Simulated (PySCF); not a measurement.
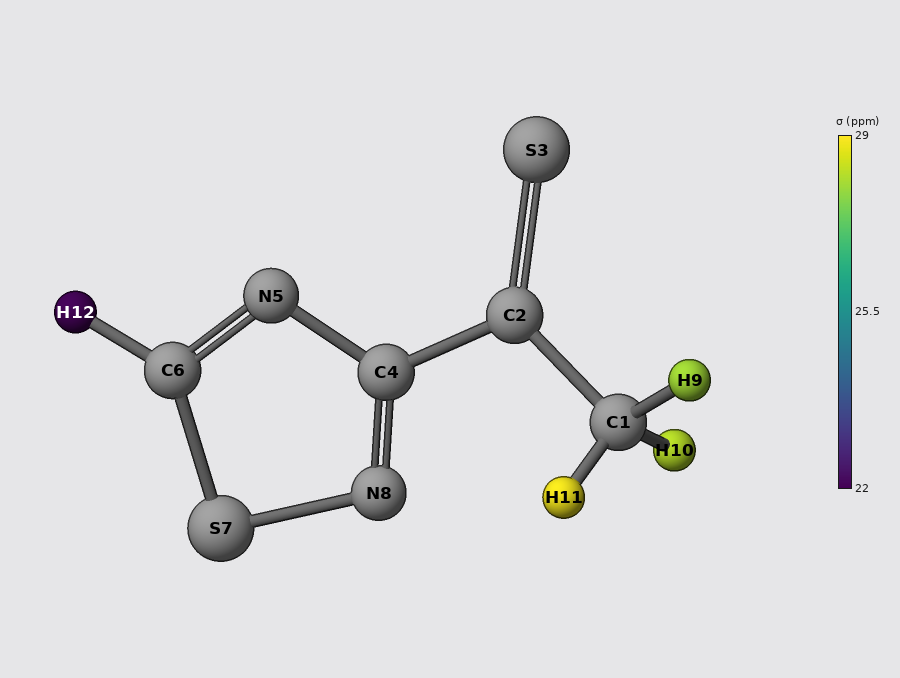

Atoms are coloured by their isotropic NMR shieldings (H only, the others grey). Geometry: a frame of a GFN2-xTB molecular-dynamics simulation, not a minimum. Properties computed with GIAO PBE0/pcSseg-1 NMR shielding, non-relativistic, gas phase (PySCF 2.14.0).

List the isotropic NMR shieldings of the H atoms.

| atom | σ (ppm) |
| --- | --- |
| H9 | 28.04 |
| H10 | 28.24 |
| H11 | 28.87 |
| H12 | 22.10 |

Timing: the PBE0/pcSseg-1 NMR shielding run behind this (12 atoms in its input) took 67 s (wall time) on one thread (processor not recorded).
